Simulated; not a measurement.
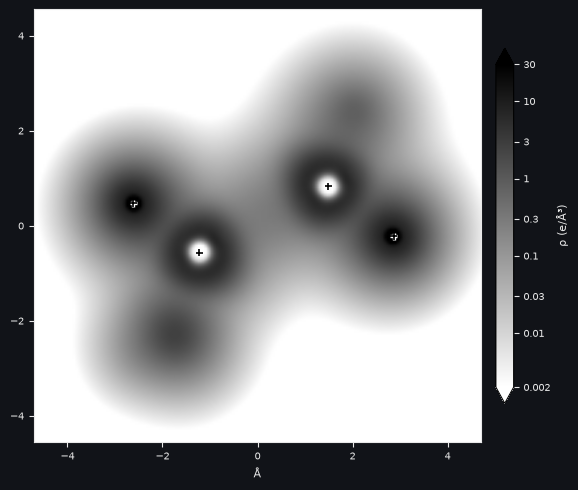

The electron density on a plane through atoms (crosses mark nuclei in the plane).

These are results of RKS PBE0-D4/def2-TZVP, not measurements.

Candidates:
A. C2H10N2O2Zr
B. Ge2H4O2
C. H2O6Ta2

Question: Which system is this?

Answer: Candidate C: H2O6Ta2 on the plane of atoms Ta1, Ta2 and O3, which holds Ta and O. Ta–O (1.74 Å): ρ is about 1.7 e/Å³ halfway. Ta–Ta (3.05 Å): ρ at the midpoint is about 0.28 e/Å³.

Time and hardware: 3 timed runs behind this (PBE0-D4/def2-TZVP single point) needed 1.3 to 19 s of wall time each, on 4 threads of various AMD EPYC, Arm Neoverse and Intel Xeon processors. Shared hosts; development build.
